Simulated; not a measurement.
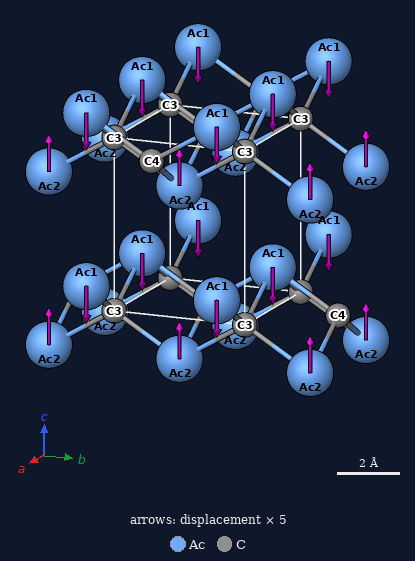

A relaxation of solid AcC (built on the PbO type) (coarse preliminary run). The starting structure is drawn; purple arrows show the displacements (the part carried along by the change of the cell is left out), 5 times their true length.

A ball-and-stick model of the cell of the calculation, seen slightly off an axis.

Theory: DFT PBEsol, scalar-relativistic, plane waves, PAW.

Input
```yaml
crystal:
  lattice:
    - [4.6005197291, 0.0, 0.0]
    - [0.0, 4.6005197291, 0.0]
    - [0.0, 0.0, 5.7970378002]
  atoms:
    - { symbol: Ac, position: [0.5, 0.0, 0.2368] }
    - { symbol: Ac, position: [0.0, 0.5, 0.7632] }
    - { symbol: C, position: [0.0, 0.0, 0.0] }
    - { symbol: C, position: [0.5, 0.5, 0.0] }
basis:
  ecutwfc: 600
  ecutrho_ratio: 5
kpoints:
  mp_grid: { grid: [4, 4, 4] }
hamiltonian:
  xc: pbesol
scf:
  occupations: { method: gaussian, width: 0.05 }
output:
  forces: true
  stress: true
  eigenvalues: true
relax:
  f_tol: 0.04
  max_steps: 40
  cell: { stress_tol: 0.4, fix: [volume] }
```

> Which element moves most?

Actinium: up to 0.25 Å, against 0.00 Å for carbon.

> What happened in the run?

The largest moves relative to the cell, 0.25 Å, are those of Ac1 and Ac2. Ac2 goes along +c. C stays in place. The drawn cell changes at constant volume: a = b 4.601 → 4.230 Å (−8.0 %), c 5.797 → 6.856 Å (+18.3 %). Near-neighbour distances that change, for instance: Ac1–C3 2.679 → 2.520 Å. Among the angles between lasting bonds that change: C3–Ac1–C3 118.3° → 114.2°, Ac1–C3–Ac1 118.3° → 114.2°. The space group stays P4/nmm (No. 129). The energy falls by 112 meV per atom in 6 accepted moves (7 points after the start). Largest force component: 1.8 eV/Å at the start, 0.0072 eV/Å at the end. The pressure goes from −7.56 to −0.42 GPa. The SCF was repeated once at an unchanged geometry on a basis and grid sized afresh for the cell, which shifted the energy by 0.3 meV per atom at most.

Cost: the PBEsol fixed-volume relaxation behind this (4 atoms in its input) took 23 s of wall time on 4 threads (processor not recorded). The program was a development build.
